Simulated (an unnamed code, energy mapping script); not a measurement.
**From total energies to J, by hand: CrSe2 in the CdI2 structure**

Given the energies of a few magnetic orders of CrSe2 in the CdI2 structure, solve for the couplings by hand and predict the energy of an order left out.

Program: the unnamed code. Level of theory: PBEsol with U = 2.45 eV on Cr d, ortho-atomic projectors, isotropic strain to volume × 1; plane waves, U on orthogonalised atomic orbitals unless named otherwise, collinear spin, no spin–orbit coupling. Results are calculated unless marked as measured.

### Step 1. The structure

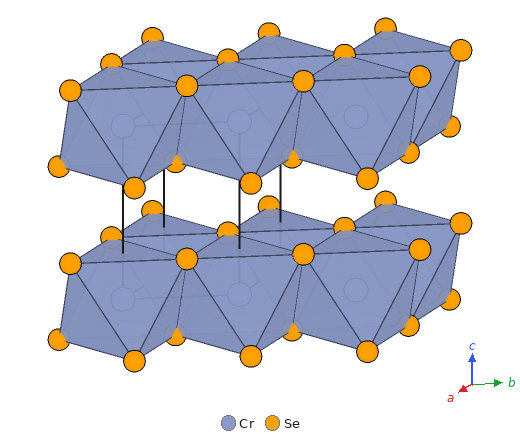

Start, viewed slightly off an axis; chromium light blue, selenium orange. 1×2×1 cells are drawn. Some periodic images of atoms are drawn too.

This cell was built for the study (CdI2 prototype, lattice guessed from radii), not taken from an experiment; the compound need not form in this structure.

The parent cell was relaxed beforehand in the unnamed code under PBE with U = 4.02 eV on Cr d, ortho-atomic projectors, D3(BJ) dispersion, from parallel moments.

### Step 2. Two of the runs

The parallel order and one order with opposed moments, in one cell and on one mesh:

File input.yaml:

```yaml
crystal:
  lattice:
    - [-3.595997966, 0.0, 0.0]
    - [0.0, 0.0, -5.418453602]
    - [0.0, -6.228451182, 0.0]
  atoms:
    - { symbol: Cr, position: [0.5, 0.0, 0.5], spin: 3.0 }
    - { symbol: Cr, position: [0.0, 0.0, 0.0], spin: 3.0 }
    - { symbol: Se, position: [0.500000001, 0.734689805, 0.166666666] }
    - { symbol: Se, position: [0.0, 0.734689805, 0.666666666] }
    - { symbol: Se, position: [0.0, 0.265310195, 0.333333334] }
    - { symbol: Se, position: [0.499999999, 0.265310195, 0.833333334] }
magnetization:
  spin_polarized: true
kpoints:
  mp_grid: { grid: [10, 7, 6] }
hamiltonian:
  xc: pbesol
  hubbard:
    sites:
      - { species: Cr, l: d, u_eff: 2.45 }
      - { site: 0, l: d, u_eff: 2.45, starting_ns: [{ spin: up, occupation_matrix: cr1_major }, { spin: down, occupation_matrix: cr1_minor }] }
      - { site: 1, l: d, u_eff: 2.45, starting_ns: [{ spin: up, occupation_matrix: cr1_major }, { spin: down, occupation_matrix: cr1_minor }] }
    projectors: ortho-atomic
    occupation_matrices:
      cr1_major:
        matrix:
          - [0.958, 0.0, 0.0, 0.0, 0.0]
          - [0.0, 0.703, 0.0, 0.0, -0.167]
          - [0.0, 0.0, 0.703, -0.167, 0.0]
          - [0.0, 0.0, -0.167, 0.845, 0.0]
          - [0.0, -0.167, 0.0, 0.0, 0.845]
      cr1_minor:
        matrix:
          - [0.072, 0.0, 0.0, 0.0, 0.0]
          - [0.0, 0.216, 0.0, 0.0, 0.1]
          - [0.0, 0.0, 0.216, 0.1, 0.0]
          - [0.0, 0.0, 0.1, 0.147, 0.0]
          - [0.0, 0.1, 0.0, 0.0, 0.147]
scf:
  occupations: { method: fermi_dirac, width: 0.03 }
output:
  eigenvalues: true
  write_density: true
  write_potential: true
  elf: true
  volumetric_format: npy
```

On the command line:

```bash
$ dft run input.yaml --threads 4 --pin off --max-ram 8192MiB --backend cpu --events-out ev --progress --plain --runs-dir out
```

Numbers of over 12 decimals in the logs are rounded to 6 here.

What it wrote:

```text
Engine: dft, aarch64-unknown-linux-gnu
Pseudopotentials: kind: paw
Pseudopotential: Cr, paw, valence charge 14, recommended cutoff 420 eV (normal), Cr.paw
Pseudopotential: Se, paw, valence charge 16, recommended cutoff 420 eV (normal), Se.paw
Functional definition: PBEsol
  exchange = pbesol_x
  correlation = pbesol_c
Crystal: 6 atoms, lattice volume = 121.360 Å³
Basis set: ecut = 420 eV, 2331 PW (Γ)
[...]
k-point 0 ↑: bands = [... 42 lower, 8.2784, 8.3540, 8.3645, 8.4124, 8.8752, 10.6637, 10.6650, 11.4512, ... 9 higher]
  k-point 1 ↑: bands = [... 42 lower, 7.9785, 8.3673, 8.4321, 8.7600, 9.0215, 10.1832, 10.5268, 11.1119, ... 9 higher]
  k-point 2 ↑: bands = [... 42 lower, 7.8176, 8.2238, 8.6223, 9.2318, 9.3147, 9.3916, 10.1744, 10.4330, ... 9 higher]
  k-point 131 ↓: bands = [... 42 lower, 9.2193, 9.2193, 12.6564, 12.6564, 13.2494, 13.2494, 13.3669, 13.3669, ... 9 higher]
Occupation matrices written to <dir>
[key lines of the parts left out:]
SCF converged after 14 iterations
Magnetization: 5.0620 μB (48.5310 up, 43.4690 down)
Free energy (F): -28394.199024 eV
Fermi energy:    9.744692 eV
```

Elapsed: 46 s, on 4 threads of Arm Neoverse V1, shared host; peak memory 1.6 GiB; 3 min of CPU time.

input.yaml, as its differences from that of step 2:

```diff
@@ -7,3 +7,3 @@
     - { symbol: Cr, position: [0.5, 0.0, 0.5], spin: 3.0 }
-    - { symbol: Cr, position: [0.0, 0.0, 0.0], spin: 3.0 }
+    - { symbol: Cr, position: [0.0, 0.0, 0.0], spin: -3.0 }
     - { symbol: Se, position: [0.500000001, 0.734689805, 0.166666666] }
@@ -22,3 +22,3 @@
       - { site: 0, l: d, u_eff: 2.45, starting_ns: [{ spin: up, occupation_matrix: cr1_major }, { spin: down, occupation_matrix: cr1_minor }] }
-      - { site: 1, l: d, u_eff: 2.45, starting_ns: [{ spin: up, occupation_matrix: cr1_major }, { spin: down, occupation_matrix: cr1_minor }] }
+      - { site: 1, l: d, u_eff: 2.45, starting_ns: [{ spin: up, occupation_matrix: cr1_minor }, { spin: down, occupation_matrix: cr1_major }] }
     projectors: ortho-atomic
```

What it wrote:

```text
[...]
Crystal: 6 atoms, lattice volume = 121.360 Å³
Basis set: ecut = 420 eV, 2331 PW (Γ)
Bands: 59, of which v1, the nominal top of the filled ones, is band 46 counted from 1 (45 counted from 0)
Symmetry: 4 space group operations
[...]
k-points: 132 of 420
[...]
Starting moments: Σ|m| = 6 μB on 2 of 6 sites
[...]
k-point 1 ↑: bands = [... 42 lower, 8.6723, 9.0116, 10.0037, 10.3365, 11.0385, 11.9321, 12.0829, 12.3336, ... 9 higher]
  k-point 2 ↑: bands = [... 42 lower, 8.8868, 9.1812, 9.3786, 9.9383, 10.4524, 12.1513, 12.3353, 12.3754, ... 9 higher]
  k-point 131 ↓: bands = [... 42 lower, 8.4282, 8.7029, 8.7646, 9.0867, 9.3236, 11.9137, 12.1669, 13.0632, ... 9 higher]
Occupation matrices written to <dir>
[key lines of the parts left out:]
SCF converged after 16 iterations
Magnetization: -0.0000 μB (46.0000 up, 46.0000 down)
Free energy (F): -28394.052374 eV
Fermi energy:    9.810125 eV
```

It took 51 s on 4 threads; peak memory 1.6 GiB; 3.3 min of CPU time.

At zero occupation width the energies are -28394.19531 and -28394.04661 eV for 2 Cr atoms, so ΔE = 1000 × (-28394.04661 − (-28394.19531)) / 2 = 74.35 meV a magnetic atom.

### Step 3. The orders used, and who is opposed

Each order is measured in this way from the parallel run of its own cell. n counts, for a mean magnetic atom, the neighbours of each shell whose moment is opposed.

| order | ΔE (meV) | n at 3.60 Å (of 6) | n at 5.42 Å (of 2) | n at 6.23 Å (of 6) |
| --- | --- | --- | --- | --- |
| compensated +− in cell A | 74.35 | 4 | 0 | 4 |
| compensated +− in cell B | -13.20 | 0 | 2 | 0 |
| compensated +− in cell C | ? | 4 | 2 | 4 |
| uncompensated ++− in cell D | 83.58 | 4 | 0 | 0 |

Wanted: the couplings, and ΔE of the order “compensated +− in cell C”.

### Step 4. The equations

With E = −Σ J e·e over ordered pairs of unit vectors, an atom's energy is −Σ J (z − 2n), since each opposed neighbour turns +1 into −1. Against the parallel order, ΔE = 2 Σ n J:

- 8 J₁ + 8 J₃ = 74.35
- 4 J₂ = -13.20
- 8 J₁ = 83.58

Cramer's rule: the determinant of the left side is D = -256.0; with the column of each J replaced by the energies it is D₁ = -2675, D₂ = 844.8 and D₃ = 295.4. So J₁ = 10.4 meV, J₂ = -3.3 meV and J₃ = -1.15 meV.

### Step 5. The order left out

ΔE = 8 × (10.4) + 4 × (-3.3) + 8 × (-1.15) = 61.15 meV.

### Step 6. Mean-field temperature

In the lowest order (compensated +− in cell B) a spin feels the field h = 2 J₀ m with J₀ = Σ J (z − 2n) = (10.4) × (6) + (-3.3) × (-2) + (-1.15) × (6) = 62.36 meV. For classical unit spins m ≈ h/3k_BT near the transition, so k_BT = 2 J₀/3 and T = 2 × 62.36 / (3 × 0.08617) = 482 K.

### Step 7. What came out

```json
{"J₁, Cr–Cr at 3.60 Å": "10.4 meV", "J₂, Cr–Cr at 5.42 Å": "-3.3 meV", "J₃, Cr–Cr at 6.23 Å": "-1.15 meV", "ΔE predicted for the withheld order": "61.1 meV", "ΔE of the withheld run": "85.2 meV", "mean-field temperature by hand": "482 K"}
```

The hand solution predicts 61.15 meV and the withheld run gave 85.17 meV, a miss of 24.02 meV on a scale of 85.2 meV. Farther shells, terms beyond the Heisenberg form or the mesh can cause that. A least-squares fit to all 4 orders gives 10.4, -1.30 and -0.153 meV. The least-squares couplings give 498 K in mean field and 307 K by Monte Carlo, which keeps the fluctuations. Every order is gapless on its mesh at this level, so a short model of fixed moments is a rougher picture than for an insulator. This set was picked because its moments stay put and its equations are well conditioned; many sets are less well behaved. Shells left out of the hand model add to these values wherever the orders used reverse them, so each J is partly a sum. The orders cannot split some shells at all: the value at 3.60 Å holds J(3.60) + J(7.19) + 2 J(9.00), the value at 5.42 Å holds J(5.42) + 6 J(9.00) and the value at 6.23 Å holds J(6.23) − J(7.19) − 2 J(9.00). A fit with one more shell, at 6.50 Å, gives 12, 1.2, -1.2 and -0.75 meV and 552 K in mean field. The cell was built from a prototype and relaxed; a distortion that needs a larger cell, or another structure that the compound may prefer, is not captured.

[Logs and program files are shortened in this print: banners, set-up blocks, solver, clock and traceback lines can be left out without a mark of their own.]

[Logs are printed without paths, hosts, clocks, repeated set-up lines and the standing remarks that a program may print on its own settings, such as how far it seeks lower states.]

[Hosts, paths, dates, database ids (printed as entryN), source tags and the programs' standing remarks are cut or masked in the printed files.]

[Where a cell is said to come from a database of computed structures, the database is the Materials Project.]
